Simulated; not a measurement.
## PN: single-point calculation

- system: PN
- method: wB97M-V/pcseg-1, RKS

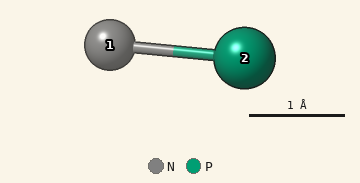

Figure 1. The input geometry (ball-and-stick view, seen at a tilt; atoms are numbered from 1 in the order of the input).

Input file:
```yaml
crystal:
  periodic: [false, false, false]
  atoms:
    - {symbol: "N", position_ang: [3.436430, -3.127210, -0.886660]}
    - {symbol: P, position_ang: [2.384460, -2.720390, -1.811360]}
basis:
  gaussian:
    orbitals: pcseg-1.json
    ghost_atoms: [{symbol: C, position_ang: [-0.796030, 0.515580, 0.045190]}, {symbol: O, position_ang: [-0.922690, 1.008480, 1.352430]}, {symbol: H, position_ang: [-1.554540, -0.257130, -0.069860]}, {symbol: H, position_ang: [0.194470, 0.068890, -0.125050]}, {symbol: H, position_ang: [-0.965140, 1.296110, -0.704760]}, {symbol: H, position_ang: [-0.263820, 1.695580, 1.498730]}]
hamiltonian:
  xc: {name: wB97M-V}
total_charge: 0
```

Machine: 1 thread of Intel Xeon @ 2.50GHz (Skylake/Cascade Lake), 189 GiB of memory available, shared host.

Launch command:
```bash
dft run input.yaml --threads 1 --pin off --max-ram 2610MiB --events-out events.jsonl --progress --plain --runs-dir runs
```

Output:
```
Functional definition: wB97M-V
  name "wB97M-V"
  parameter omega = 0.3/bohr
  parameter cx = 0.15
  parameter cx01 = 1.007
  parameter cx10 = 0.259
  parameter css00 = 0.443
  parameter css04 = -1.437
  parameter css10 = -4.535
  parameter css20 = -3.390
  parameter css43 = 4.278
  parameter cos00 = 1.000
  parameter cos10 = 1.358
  parameter cos20 = 2.924
  parameter cos21 = -8.812
  parameter cos60 = -1.390
  parameter cos61 = 9.142
  parameter b = 6.0
  parameter c = 0.01
  gx(w, u) = 1 - cx + cx01*u + cx10*w
  gss(w, u) = css00 + css04*u^4 + css10*w + css20*w^2 + css43*w^4*u^3
  gos(w, u) = cos00 + cos10*w + (cos20 + cos21*u)*w^2 + (cos60 + cos61*u)*w^6
  exchange = spin_sum(e_x_unif_sr(omega)*gx(b97_w, b97_u_x)) + cx*exact_x_sr(omega) + exact_x_lr(omega)
  correlation = spin_sum(e_c_pw_mod_same_spin*gss(b97_w, b97_u_same))
      + integral(e_c_pw_mod_opposite_spin*gos(b97_w_opposite, b97_u_opposite)) + vv10(b, c)
745 factors; their error is unknown
189 factors; integrals over basis functions are off by at most 2.8e-5 eV
mean field evaluation 1: about -10769.5246 eV, gradient 5.3e1 eV
mean field evaluation 2: about -10757.1360 eV, gradient 8.5e1 eV
mean field evaluation 4: about -10775.7635 eV, gradient 9.0e-1 eV
mean field evaluation 8: about -10775.8087 eV, gradient 7.6e-2 eV
mean field -10775.80866418 eV, -396.0036643030 hartree, gradient 1.6e-5 eV, S^2 0.000000; 0 other end points of the search recorded, 0 dependent functions left out
reference -10775.80869596 eV, -396.0036654712 hartree; 11, 11 occupied and 69, 69 virtual orbitals, 745 factors
Total energy: -10775.80869596 eV, -396.0036654712 hartree
```

Key numbers:

- outcome: converged
- total energy: −396.003665 hartree
- basis functions: 80
- SCF solution under orbital rotations: stable
- wall time: 8.1 s
- peak memory: 0.18 GiB
